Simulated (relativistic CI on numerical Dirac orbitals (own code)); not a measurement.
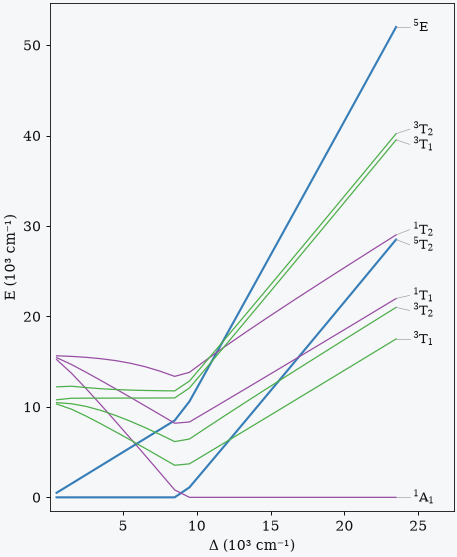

Term energies above the ground term against the cubic field splitting, with B = 500 cm⁻¹, C = 2,110 cm⁻¹. Parametric ligand-field model of a d shell (Racah B and C, crystal field, no spin-orbit coupling), computed by exact diagonalisation. Parity subscripts are left off.

Question: Which d count and geometry does this diagram belong to?

Answer: d⁶ in an octahedral field (d⁴ in a tetrahedral field gives the same diagram). The ground state changes: ⁵T₂ from Δ = 500 cm⁻¹, then ¹A₁ from Δ = 9,500 cm⁻¹. This is a change of spin, from S = 2.0 to S = 0.0, between Δ = 8,500 cm⁻¹ and Δ = 9,500 cm⁻¹. At Δ = 23,500 cm⁻¹ the lowest spin-allowed transitions from ¹A₁ go to ¹T₁ at 22,000 cm⁻¹ (455 nm), ¹T₂ at 29,000 cm⁻¹ (345 nm) and ¹T₂ at 44,900 cm⁻¹ (223 nm).
